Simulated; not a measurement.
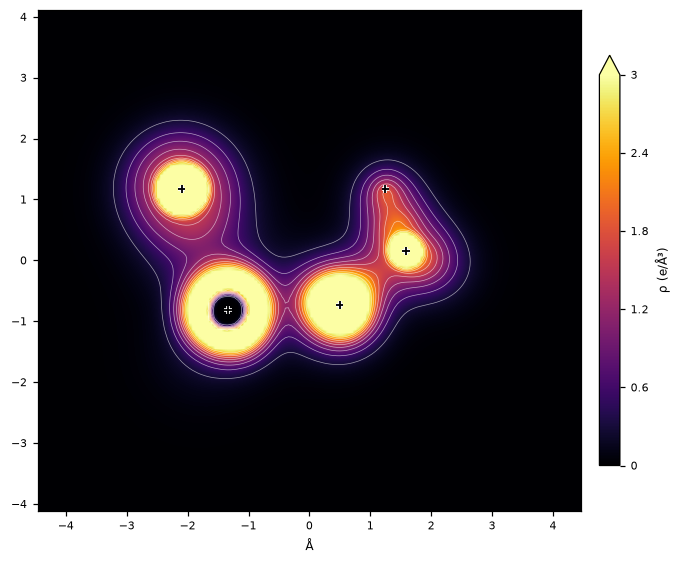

The electron density on a plane through atoms (crosses mark nuclei in the plane).

Computed with RKS PBE0-D4/def2-TZVPP.

Candidates:
A. C2H8ClGaO (SMILES [CH3][Ga-]([CH3])([OH2+])[Cl])
B. C4H6O2Zn (SMILES [CH3][Zn-]1[O]C=CC=[O+]1)
C. CH3ClO2SW (SMILES C[O][W](=[O])(=[S])[Cl])

### Which candidate gave the map?

Candidate C: CH3ClO2SW on the plane of atoms O2, W3 and S5, which holds C, O, W, S and H. C–O (1.41 Å): the density is about 2 e/Å³ at the midpoint, with its minimum of 1.7 e/Å³ about 0.5 Å from C. W–S (2.13 Å): ρ at the midpoint is about 1.1 e/Å³.

Time and hardware: 3 timed runs behind this (PBE0-D4/def2-TZVPP single point) took 4.5 to 5.5 s of wall time each, on 4 to 8 threads of Arm Neoverse V1 or Arm Neoverse V2. Shared hosts; development build.
